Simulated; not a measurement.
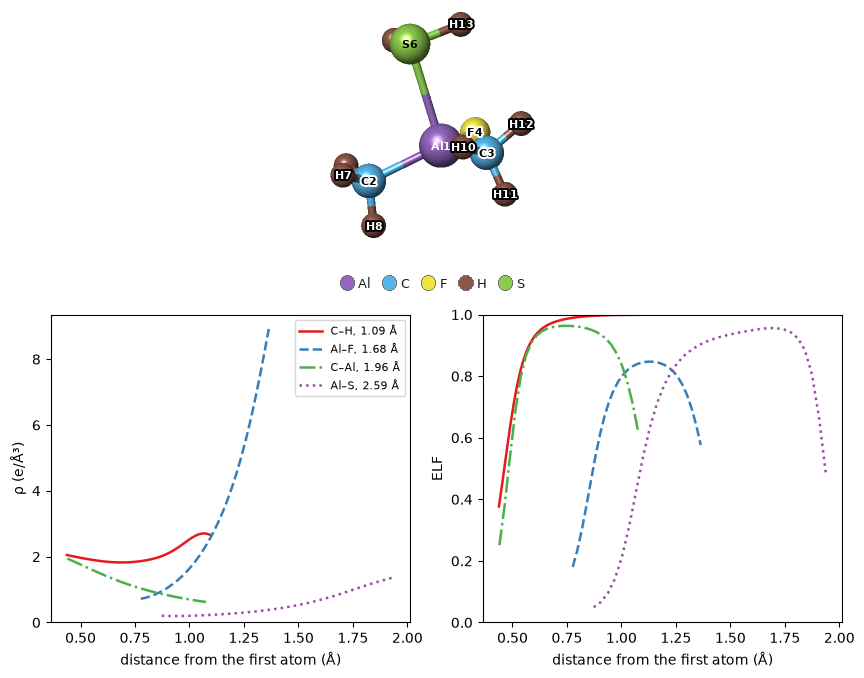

Figure. C2H8AlFS. Electron density and ELF along straight lines between neighbouring atoms. The curves leave out the atomic cores. The structure is drawn too.

The reactant side of a reaction path; geometry: PBE0-D4/def2-TZVP.

Computed with an electronic-structure code, RKS PBE0-D4/def2-TZVPP.

```xyz
13

Al   -0.2942   -0.3456    0.2167
C     1.3672   -0.5992    1.2171
C    -0.4979   -0.8232   -1.6689
F    -1.7041   -0.3435    1.1279
H    -0.5284    2.4066    1.3139
S    -0.2775    2.2314    0.0050
H     2.2413   -0.2408    0.6639
H     1.5371   -1.6626    1.4185
H     1.3551   -0.0943    2.1879
H     0.3467   -0.4802   -2.2750
H    -0.5487   -1.9112   -1.7870
H    -1.4133   -0.4173   -2.1099
H    -1.5834    2.2802   -0.3101
```

### What can be read from the curves?

C–H (1.09 Å): ρ is about 1.9 e/Å³ halfway; the ELF climbs to about 1 towards the hydrogen, as it does in any bond to H; a covalent bond by its length.
Al–F (1.68 Å): the density is about 0.84 e/Å³ at the midpoint; the ELF peaks at about 0.85 in the valence shell of F, 0.5 Å from its nucleus, and is about 0.40 at the midpoint.
C–Al (1.96 Å): the density is about 0.73 e/Å³ at the midpoint; the ELF peaks at about 0.95 in the valence shell of C, 0.7 Å from its nucleus, and is about 0.85 at the midpoint.
Al–S (2.59 Å): ρ at the midpoint is about 0.33 e/Å³, with its minimum of 0.2 e/Å³ about 0.9 Å from Al; the ELF peaks at about 0.95 in the valence shell of S, 0.9 Å from its nucleus, and is about 0.85 at the midpoint.

Run time: the PBE0-D4/def2-TZVPP run behind this (13 atoms in its input) took 1.9 s (wall time) on 8 threads of Arm Neoverse V2. Command: `dft run in.yaml --threads 8 --pin off --events-out ev --progress --plain --max-ram 19148MiB`. The host was shared, and the program was a development build.
